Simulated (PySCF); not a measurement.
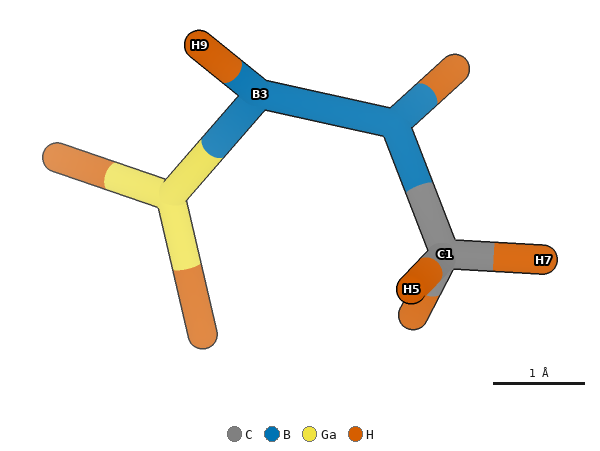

Figure 1. The input geometry (stick view, seen at a tilt; atoms are numbered from 1 in the order of the input). Sticks mark near contacts. Bond lengths as drawn: B–B 1.58 Å, B–C 1.60 Å, B–Ga 2.14 Å, B–H 1.17 to 1.18 Å, C–H 1.09 to 1.10 Å and Ga–H 1.62 to 1.63 Å.

Excited-state calculation, with input and output: CH₇B₂Ga

The run: excited-state calculation of CH₇B₂Ga, SMILES CB[BH][GaH2]. Method and program: TDDFT (TPSSh)/6-31G*, RKS (PySCF 2.14.0).

The run did not end well. The geometry comes from this level: GFN2-xTB.

**Input (run.py)**
```python
# CB[BH][GaH2]
from pyscf import gto, dft, tdscf

mol = gto.Mole()
mol.atom = '''
C   -1.133650   1.141640   0.226540
B   -0.850150  -0.368550   0.661680
B    0.626890  -0.762110   1.044990
Ga   1.496710  -0.826350  -0.911120
H   -0.557930   1.884600   0.775730
H   -0.826740   1.214480  -0.825690
H   -2.182970   1.422520   0.272860
H   -1.712760  -1.133830   0.403430
H    1.338520  -0.934850   1.956130
H    1.292770   0.298870  -2.062580
H    2.509290  -1.936440  -1.541970
'''
mol.spin = 0
mol.basis = '6-31g*'
mol.verbose = 3
mol.max_memory = 1860
mol.build()

mf = dft.RKS(mol, xc='tpssh')
mf.grids.level = 4
mf.conv_tol = 1e-05
mf.kernel()

e_tot = mf.e_tot
print('Final energy', e_tot)

td = tdscf.TDDFT(mf)
td.nstates = 3
td.kernel()
td.analyze()
roots = td.e * 27.211386
osc = td.oscillator_strength()
print('state   eV      nm      f')
for i, (w, f) in enumerate(zip(roots, osc), 1):
    print('%3d %9.4f %8.1f %9.5f' % (i, w, 1239.842 / w, f))
```

Run on 1 thread of Arm Neoverse V2, 24 GiB of memory available, shared host.

Run as:
```bash
OMP_NUM_THREADS=1 python run.py
```

**Log**
```
converged SCF energy = -2016.51116540484
Final energy -2016.5111654048392
```

**Outcome**

- outcome: stopped at the time limit
- basis functions: 88
- wall time: 2.7 min
- peak memory: 0.87 GiB

**What went wrong**

The run was cut off by its time limit, so the output is incomplete.
